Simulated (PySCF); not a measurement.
## Electronic structure of C2H4BrFSi in real space

Input file:

```
{"job": {"kind": "uv", "xc": "B3LYP", "basis": "def2-SVPD", "nstates": 8, "ntriplets": 3}, "charge": 0, "multiplicity": 1}
F     -1.528669    -1.450107    -0.043502
Si    -1.388828     0.150039     0.059371
C      0.452258     0.524398     0.016423
C      1.371864    -0.418922    -0.083204
Br     3.237593    -0.067216    -0.128100
H     -1.977241     0.508508     1.339756
H     -2.067814     0.673155    -1.115165
H      0.764025     1.558122     0.076303
H      1.150373    -1.471983    -0.147062
```

Launched as:

```sh
OMP_NUM_THREADS=1 python probes_run.py task.json out
```

Geometry: GFN2-xTB.

All numbers below come from B3LYP/def2-SVPD, SCF density, gas phase (PySCF 2.14.0).

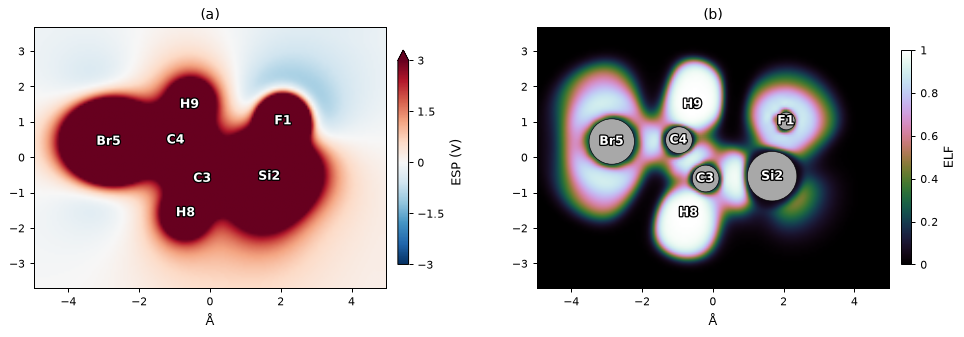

Figure 1. (a) molecular electrostatic potential; (b) ELF on the plane of atoms C4, C3 and H8. Grey discs cover the atomic cores in the ELF map.

Q: Interpret the plot.

A: Atoms in the plane: F, Si, C, Br and H. C–C (1.32 Å): the ELF peaks at about 0.90 between the atoms; a multiple bond. Si–F (1.61 Å): the ELF peaks at about 0.85 in the valence shell of F, 0.5 Å from its nucleus, and is about 0.50 at the midpoint. C–Si (1.88 Å): the ELF peaks at about 0.95 between the atoms; localised, covalent bonding. C–Br (1.90 Å): the ELF peaks at about 0.90 between the atoms, as expected for a covalent bond. C–H (1.08 Å): the ELF climbs to about 1 towards the hydrogen, as it does in any bond to H: an ordinary covalent bond to hydrogen. The ELF also peaks beside Br5 and F1, away from the bonds: lone-pair regions. In this plane, outside the dense part of the molecule, the potential is most negative (−1.0 V) near F1.

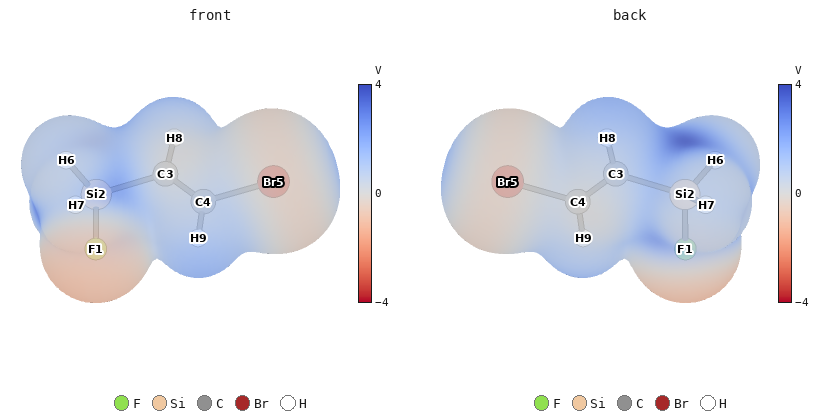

Figure 2. The molecular electrostatic potential painted on the density surface at 0.004 e/bohr³, seen from the front and from behind; red is negative and blue positive.

Q: Where is the surface potential most negative and most positive?

A: The most negative region (about −1.0 V) lies over F1, the most positive (about +3.4 V) over Si2. Br5 shows a σ-hole: about +1.4 V at the tip opposite its bond, against about −0.3 V on its flanks.

Time and hardware: the TDDFT B3LYP/def2-SVPD run behind this (9 atoms in its input) took 28 s on one thread of Arm Neoverse V1, with a peak memory of 0.63 GiB. The host was shared with other jobs.
